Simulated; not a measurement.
# Al$_{4}$HN$_{4}$O: one change and its effect

System: Al$_{4}$HN$_{4}$O (slab, 10 atoms in the cell).
Method of run A: DFT PBE+D3(BJ), scalar-relativistic, plane waves, PAW, PAW set soft_1, spin-polarised.

Text and figures count atoms from 1; the logs count them from 0 in places.

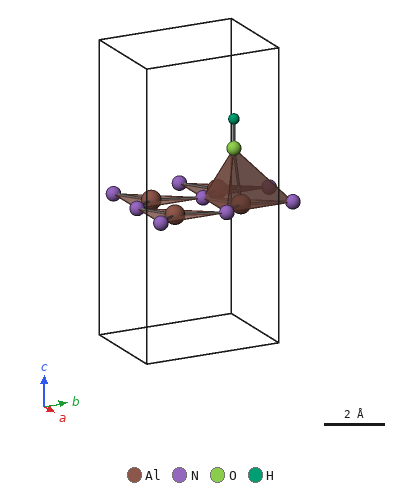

**Figure 1.** The input geometry (polyhedral view of the cell of the calculation, with the vacuum cut short, seen slightly off an axis; polyhedra are completed across the faces of the cell). An atom can appear more than once, as a periodic image.

## Input, run A
```yaml
crystal:
  lattice:
    - [6.242170092, 0.0, 0.0]
    - [-3.121085046, 5.4058778744, 0.0]
    - [0.0, 0.0, 18.0]
  atoms:
    - { symbol: Al, position: [0.1666666667, 0.3333333333, 0.2222222222] }
    - { symbol: Al, position: [0.1666666667, 0.8333333333, 0.2222222222] }
    - { symbol: Al, position: [0.6666666667, 0.3333333333, 0.2222222222] }
    - { symbol: Al, position: [0.6666666667, 0.8333333333, 0.2222222222] }
    - { symbol: "N", position: [0.3333333333, 0.1666666667, 0.2222222222] }
    - { symbol: "N", position: [0.3333333333, 0.6666666667, 0.2222222222] }
    - { symbol: "N", position: [0.8333333333, 0.1666666667, 0.2222222222] }
    - { symbol: "N", position: [0.8333333333, 0.6666666667, 0.2222222222] }
    - { symbol: O, position: [0.75, 0.75, 0.3355555556], spin: 1.0 }
    - { symbol: H, position: [0.75, 0.75, 0.3911111111] }
basis:
  ecutwfc: 420
kpoints:
  mp_grid: { grid: [6, 6, 1] }
hamiltonian:
  xc: pbe
  pseudopotentials: { kind: paw, paw: { folder: soft_1 } }
  dispersion: d3bj
scf:
  occupations: { method: gaussian, width: 0.05 }
output:
  forces: true
  eigenvalues: true
  populations: true
magnetization:
  spin_polarized: true
efield:
  axis: 3
  dipole_correction: true
  ramp_width: 0.04
```

Command:
```bash
dft run input.yaml --threads 1 --pin off --max-ram 3072MiB --backend cpu --events-out ev --progress --plain --runs-dir out
```

Hardware: 1 thread of Arm Neoverse V2, 24 GiB of memory available, shared host.

## Output, shortened to warnings, some set-up lines, iterations and results (run A)
```
Basis set: ecut = 420 eV, 11905 PW (Γ), exchange–correlation on 90×90×250 points (8 copies of the dense FFT grid, shifted against one another)
Symmetry: 2 space group operations
k-points: 13 of 36 (time reversal used)
Initial density: superposition of atomic densities (neutral atoms: chi_scale 0, normalization atom)
[...]
SCF iter   1: F=—  HF=-4289.882037 eV  |F-HF|=—  |Δ(HF+E_count)|=         —  Δρ=4.15e-2 (↑4.03e-2 ↓4.15e-2)  dr2=5.25e1  dr2_m=3.86e-1  M=1.000 μB ∫|m|=1.051 μB  β_m=0.30  …
SCF iter   2: F=—  HF=-4276.140575 eV  |F-HF|=—  |Δ(HF+E_count)|=    1.37e1  Δρ=2.23e-2 (↑1.23e-2 ↓2.23e-2)  dr2=6.76e0  dr2_m=5.70e-1  M=0.998 μB ∫|m|=1.075 μB  β_m=0.30  …
SCF iter   3: F=—  HF=-4275.159243 eV  |F-HF|=—  |Δ(HF+E_count)|=   9.81e-1  Δρ=1.34e-2 (↑1.11e-2 ↓1.34e-2)  dr2=3.14e0  dr2_m=1.15e-1  M=1.000 μB ∫|m|=1.062 μB  β_m=0.30  …
SCF iter   4: F=—  HF=-4274.752903 eV  |F-HF|=—  |Δ(HF+E_count)|=   4.06e-1  Δρ=8.57e-3 (↑7.48e-3 ↓8.57e-3)  dr2=6.32e-1  dr2_m=1.01e-1  M=1.000 μB ∫|m|=1.062 μB  β_m=0.30  …
SCF iter   5: F=—  HF=-4274.639303 eV  |F-HF|=—  |Δ(HF+E_count)|=   1.14e-1  Δρ=4.06e-3 (↑3.02e-3 ↓4.06e-3)  dr2=3.97e-2  dr2_m=6.34e-2  M=1.000 μB ∫|m|=1.065 μB  β_m=0.30  …
[... 7 lines ...]
SCF iter  13: F=—  HF=-4274.679228 eV  |F-HF|=—  |Δ(HF+E_count)|=   2.52e-4  Δρ=1.69e-5 (↑1.37e-5 ↓1.69e-5)  dr2=3.91e-6  dr2_m=1.37e-7  M=1.000 μB ∫|m|=1.074 μB  β_m=1.20  …
SCF iter  14: F=—  HF=-4274.679135 eV  |F-HF|=—  |Δ(HF+E_count)|=   9.31e-5  Δρ=8.59e-6 (↑7.91e-6 ↓8.59e-6)  dr2=1.00e-6  dr2_m=6.97e-8  M=1.000 μB ∫|m|=1.074 μB  β_m=1.20  …
SCF iter  15: F=—  HF=-4274.679143 eV  |F-HF|=—  |Δ(HF+E_count)|=   8.40e-6  Δρ=3.03e-6 (↑3.03e-6 ↓2.98e-6)  dr2=9.59e-8  dr2_m=6.15e-9  M=1.000 μB ∫|m|=1.074 μB  β_m=1.20  …
SCF iter  16: F=-4274.679143 eV  HF=-4274.679143 eV  |F-HF|=4.30e-8  |Δ(HF+E_count)|=   3.05e-7  Δρ=1.17e-6 (↑1.15e-6 ↓1.17e-6)  dr2=1.79e-8  dr2_m=1.75e-10  M=1.000 μB …
SCF 1 converged in 16 iterations: F = -4274.679143 eV  dr2 = 1.79e-8
this state was not tested for a lower state beside it, because the mixer in use, unlike msr1, does not test its closes by its own steps (another_mixer; see scf.mixing.algorithm and scf.lower_state_search)
SCF converged after 16 iterations
Magnetization: 1.0000 μB (20.0000 up, 19.0000 down)
Absolute magnetization: 1.0744 μB (∫|ρ↑−ρ↓|, with the PAW one-centre terms)
Spin contamination: 0.0040 ħ² per cell (⟨S²⟩ above its minimum at these occupations)
Per-site moments (μB) at R_I (Å): [(0.0002849523372160802, 0.7433082074342695), (-5.1044068034055475e-5, 0.7433082074342697), (-5.104406803411833e-5, 0.7433082074342698), (-0.00022597392335671143, 0.74330820743427), (0.009627467285213695, 0.7433082074342695), (0.03321242643482587, …
Free energy (F): -4274.679143 eV
Harris-Foulkes:  -4274.679143 eV  (|F-HF|=4.30e-8)
Internal energy: -4274.679143 eV  (E = F + TS)
E sigma→0 (E₀):  -4274.679143 eV
Fermi energy:    -3.224377 eV
Dipole field:    D = -0.023092 V/Å  (p = -0.077514 e·Å, saw-weighted, corrected)
Work function:   Φ+ = 5.2303 eV   Φ− = 4.8146 eV
Levels:          The Fermi level and band energies are counted from a zero that moves with the ramp; work functions are not
--- Per-component energies (eV) ---
  E_band       = -340.777719
  E_kinetic    = 792.277203
  E_local      = -9987.054793  (includes V_loc(G=0)·N_el)
  E_nonlocal   = 234.355794
  E_hartree    = 4639.763078
  E_xc         = -468.267500
  E_vxc        = -518.892291  (∫ρ·V_xc dr)
  E_paw        = -2554.440024  (= ΣΔE_a)
  E_vpaw       = -139.979301  (= ΣTr[D̂ρ^β])
  E_aug_tail   = 0.003265  (compensation charges beyond the density's cutoff)
  E_efield     = 0.000895  (sawtooth field / dipole correction)
  E_vefield    = -1.014267  (∫n·V_field dr)
  E_ewald      = 3069.535398
  E_disp       = -0.852460  (pairwise vdW)
  E_smearing   = -0.000000  (= −TS)
  E_closure    = -0.000000  (closes the sum)
  Σ components = -4274.679143   (vs F -4274.679143, Δ=0.00e0)
--- Forces (eV/Å), atoms counted from 1 ---
  atom   1  Al    -0.01757917     0.01014934     0.21245626
  atom   2  Al     0.62955765     0.37748398     0.31481107
  atom   3  Al    -0.01213189    -0.73395491     0.31481107
  atom   4  Al    -0.35380201     0.20426769     2.42155079
  atom   5  N      0.03032906    -0.01751049    -0.22880271
  atom   6  N     -0.31936661    -0.06744295    -0.50152583
  atom   7  N     -0.10127600     0.31030107    -0.50152583
  atom   8  N      0.89614679    -0.51739059    -1.55534875
  atom   9  O     -1.19748524     0.69136842     0.60082456
[...]
```

Run B used a changed input.

## The two runs side by side

| quantity | run A | run B |
| --- | --- | --- |
| outcome | converged | converged |
| free energy per atom (eV) | −427.4679 | −427.4796 |
| gap on the mesh (eV) | 0.46 | 0.75 |
| net moment of the cell (μB) | 1.00 | 1.00 |
| absolute moment of the cell (μB) | 1.07 | 1.08 |
| work function (eV) | 5.23 | 5.06 |
| largest force (eV/Å) | 2.456 | 2.238 |
| SCF iterations | 16 | 15 |
| irreducible k-points | 13 | 20 |
| plane waves at Γ | 11905 | 11905 |
| wall time (shared host) | 79 s | 1.7 min |

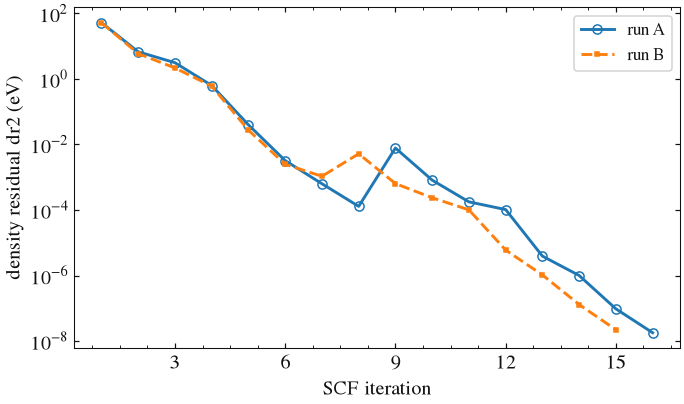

**Figure 2.** Convergence of the two runs: density residual dr2 against the SCF iteration. Run A takes 16 iterations in all, and run B takes 15.

What was changed in the input?

The change (lines with − go, lines with + come):
```diff
-    - { symbol: H, position: [0.75, 0.75, 0.3911111111] }
+    - { symbol: H, position: [0.7914629914, 0.75, 0.3892181015] }
```

With the same functional and potentials, run B lies 11.6 meV per atom lower. The gap on the mesh goes from 0.46 to 0.75 eV. The largest force goes from 2.456 to 2.238 eV/Å. The work function goes from 5.23 to 5.06 eV. The SCF takes 15 iterations against 16. The irreducible k-points go from 13 to 20.

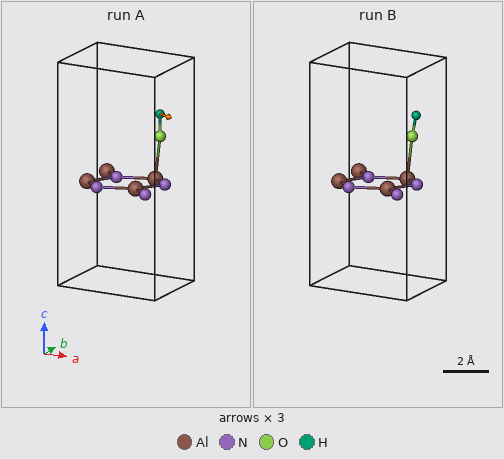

**Figure 3.** The two input geometries at one scale (ball-and-stick view of the cell of the calculation, with the vacuum cut short, seen slightly off an axis). The orange arrows on the first give the shifts of the atoms relative to the cell, magnified 3 times. The largest move is that of the H atom, 0.26 Å. N and Al and O stay in place. The cell doesn't change.

## Output, shortened to warnings, some set-up lines, iterations and results (run B)
```
Basis set: ecut = 420 eV, 11905 PW (Γ), exchange–correlation on 90×90×250 points (8 copies of the dense FFT grid, shifted against one another)
Symmetry: 1 space group operations
k-points: 20 of 36 (time reversal used)
Initial density: superposition of atomic densities (neutral atoms: chi_scale 0, normalization atom)
[...]
SCF iter   1: F=—  HF=-4290.025403 eV  |F-HF|=—  |Δ(HF+E_count)|=         —  Δρ=4.13e-2 (↑4.03e-2 ↓4.13e-2)  dr2=5.22e1  dr2_m=3.91e-1  M=1.000 μB ∫|m|=1.057 μB  β_m=0.30  …
SCF iter   2: F=—  HF=-4276.162626 eV  |F-HF|=—  |Δ(HF+E_count)|=    1.39e1  Δρ=1.98e-2 (↑1.24e-2 ↓1.98e-2)  dr2=5.93e0  dr2_m=4.33e-1  M=1.000 μB ∫|m|=1.075 μB  β_m=0.30  …
SCF iter   3: F=—  HF=-4275.140894 eV  |F-HF|=—  |Δ(HF+E_count)|=    1.02e0  Δρ=1.15e-2 (↑1.06e-2 ↓1.15e-2)  dr2=2.17e0  dr2_m=9.80e-2  M=1.000 μB ∫|m|=1.066 μB  β_m=0.30  …
SCF iter   4: F=—  HF=-4274.867899 eV  |F-HF|=—  |Δ(HF+E_count)|=   2.73e-1  Δρ=8.34e-3 (↑7.13e-3 ↓8.34e-3)  dr2=6.04e-1  dr2_m=9.15e-2  M=1.000 μB ∫|m|=1.066 μB  β_m=0.30  …
SCF iter   5: F=—  HF=-4274.759621 eV  |F-HF|=—  |Δ(HF+E_count)|=   1.08e-1  Δρ=3.59e-3 (↑2.87e-3 ↓3.59e-3)  dr2=2.74e-2  dr2_m=5.33e-2  M=1.000 μB ∫|m|=1.069 μB  β_m=0.30  …
[... 6 lines ...]
SCF iter  12: F=—  HF=-4274.795624 eV  |F-HF|=—  |Δ(HF+E_count)|=   2.18e-4  Δρ=2.15e-5 (↑1.61e-5 ↓2.15e-5)  dr2=5.98e-6  dr2_m=2.05e-7  M=1.000 μB ∫|m|=1.076 μB  β_m=1.20  …
SCF iter  13: F=—  HF=-4274.795529 eV  |F-HF|=—  |Δ(HF+E_count)|=   9.49e-5  Δρ=9.53e-6 (↑9.20e-6 ↓9.53e-6)  dr2=1.04e-6  dr2_m=3.67e-8  M=1.000 μB ∫|m|=1.076 μB  β_m=1.20  …
SCF iter  14: F=—  HF=-4274.795534 eV  |F-HF|=—  |Δ(HF+E_count)|=   4.03e-6  Δρ=3.38e-6 (↑3.08e-6 ↓3.38e-6)  dr2=1.30e-7  dr2_m=2.23e-9  M=1.000 μB ∫|m|=1.076 μB  β_m=1.20  …
SCF iter  15: F=-4274.795534 eV  HF=-4274.795534 eV  |F-HF|=6.32e-8  |Δ(HF+E_count)|=   1.77e-7  Δρ=1.21e-6 (↑1.21e-6 ↓1.15e-6)  dr2=2.20e-8  dr2_m=3.11e-10  M=1.000 μB …
SCF 1 converged in 15 iterations: F = -4274.795534 eV  dr2 = 2.20e-8
this state was not tested for a lower state beside it, because the mixer in use, unlike msr1, does not test its closes by its own steps (another_mixer; see scf.mixing.algorithm and scf.lower_state_search)
SCF converged after 15 iterations
Magnetization: 1.0000 μB (20.0000 up, 19.0000 down)
Absolute magnetization: 1.0764 μB (∫|ρ↑−ρ↓|, with the PAW one-centre terms)
Spin contamination: 0.0039 ħ² per cell (⟨S²⟩ above its minimum at these occupations)
Per-site moments (μB) at R_I (Å): [(0.00024827322361742625, 0.7433082074342695), (0.00013511160506941904, 0.7433082074342697), (0.00023469821593025025, 0.7433082074342697), (-0.00030722139868249413, 0.74330820743427), (0.007028604495278434, 0.7433082074342695), (0.024254805058326626, …
Free energy (F): -4274.795534 eV
Harris-Foulkes:  -4274.795534 eV  (|F-HF|=6.32e-8)
Internal energy: -4274.795534 eV  (E = F + TS)
E sigma→0 (E₀):  -4274.795534 eV
Fermi energy:    -3.104906 eV
Dipole field:    D = -0.017426 V/Å  (p = -0.058493 e·Å, saw-weighted, corrected)
Work function:   Φ+ = 5.0635 eV   Φ− = 4.7498 eV
Levels:          The Fermi level and band energies are counted from a zero that moves with the ramp; work functions are not
--- Per-component energies (eV) ---
  E_band       = -340.339600
  E_kinetic    = 792.167922
  E_local      = -9991.487616  (includes V_loc(G=0)·N_el)
  E_nonlocal   = 234.336232
  E_hartree    = 4642.158786
  E_xc         = -468.303874
  E_vxc        = -518.940686  (∫ρ·V_xc dr)
  E_paw        = -2554.441850  (= ΣΔE_a)
  E_vpaw       = -139.981300  (= ΣTr[D̂ρ^β])
  E_aug_tail   = 0.003263  (compensation charges beyond the density's cutoff)
  E_efield     = 0.000510  (sawtooth field / dipole correction)
  E_vefield    = -0.754723  (∫n·V_field dr)
  E_ewald      = 3071.624356
  E_disp       = -0.853262  (pairwise vdW)
  E_smearing   = -0.000000  (= −TS)
  E_closure    = 0.000000  (closes the sum)
  Σ components = -4274.795534   (vs F -4274.795534, Δ=0.00e0)
--- Forces (eV/Å), atoms counted from 1 ---
  atom   1  Al    -0.05664722     0.00664744     0.18686065
  atom   2  Al     0.67206918     0.39109450     0.25801428
  atom   3  Al     0.02655318    -0.79522506     0.31136557
  atom   4  Al    -0.38209165     0.30593262     2.18412614
  atom   5  N      0.02217695    -0.01380106    -0.20415450
  atom   6  N     -0.28358363    -0.05220124    -0.44885657
  atom   7  N     -0.11634716     0.33163920    -0.49193974
  atom   8  N      0.78135997    -0.39218157    -1.36947948
  atom   9  O     -0.78842256     0.27481041     0.77021193
[...]
```

For both runs: Warnings: the state was not tested for a lower one.
